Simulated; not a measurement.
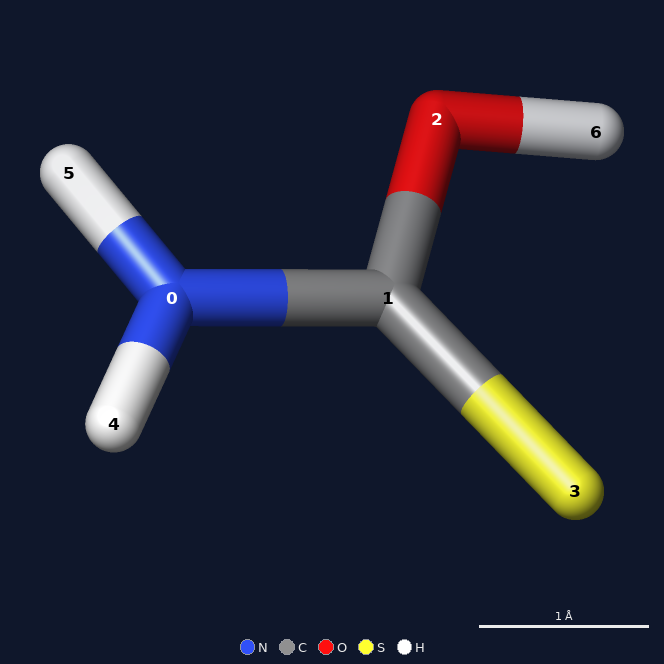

Starting geometry of the run. Atoms are numbered from 0, in the order of the input.

Input file:

```yaml
crystal:
  periodic: [false, false, false]
  atoms:
    - {symbol: N, position_ang: [-0.454024, 0.918920, -0.119130]}
    - {symbol: C, position_ang: [-0.040709, -0.338697, 0.050981]}
    - {symbol: O, position_ang: [1.290528, -0.425292, -0.043129]}
    - {symbol: S, position_ang: [-1.011294, -1.637826, 0.340406]}
    - {symbol: H, position_ang: [-1.435359, 1.116380, -0.072451]}
    - {symbol: H, position_ang: [0.206558, 1.656373, -0.293168]}
    - {symbol: H, position_ang: [1.505500, -1.357759, 0.090689]}
basis:
  gaussian: {orbitals: def2-SVP}
hamiltonian: {xc: {name: PBE}, dispersion: d3bj}
md: {timestep: 0.5 fs, n_steps: 20, ensemble: nvt_nose_hoover, temperature: 500, initial_velocities: maxwell_boltzmann, seed: 753}
```

It was started with:

```sh
dft run in.yaml --threads 2 --pin off --events-out ev --progress --plain --max-ram 4352MiB
```

Result (its end):

```
mean field -15441.85943090 eV, -567.4778672173 hartree, gradient 1.8e-5 eV, S^2 0.000000; 1 other end points of the search recorded, 0 dependent functions left out
the calculation of the forces begins
reference -15441.85945495 eV, -567.4778681011 hartree; 20, 20 occupied and 55, 55 virtual orbitals, 852 factors
md step    20: t =    10.00 fs  T =   220.1 K  F+E_penalty+E_count = -15441.99079673 eV  E_kin = 0.142260 eV  conserved = -15441.84888517 eV  (28 SCF iters)
Total energy: -15441.99082078 eV, -567.4826957064 hartree
Atom 0 at    -0.463951     0.968216    -0.162180 Å, force     1.194004    -1.169726     0.244569 eV/Å
Atom 1 at    -0.080423    -0.332280     0.092985 Å, force     0.529473     0.658250    -0.789921 eV/Å
Atom 2 at     1.306879    -0.425769    -0.045370 Å, force    -1.466570     1.575028     0.095442 eV/Å
Atom 3 at    -1.006907    -1.667416     0.340576 Å, force    -0.372999    -0.146926     0.258015 eV/Å
Atom 4 at    -1.342994     1.423926     0.044233 Å, force    -0.399357    -0.431714     0.183336 eV/Å
Atom 5 at     0.364248     1.541092    -0.225370 Å, force     0.230575     0.851338    -0.139437 eV/Å
Atom 6 at     1.467551    -1.362806     0.034091 Å, force     0.284873    -1.336250     0.147995 eV/Å
Dipole moment:     0.193466     0.596669    -0.032753 e Å
```

The calculation finished and met its thresholds.

The calculation behind this (7 atoms in its input) took 21 s on 2 threads of Arm Neoverse V1. The host was shared with other jobs. The program was a development build.
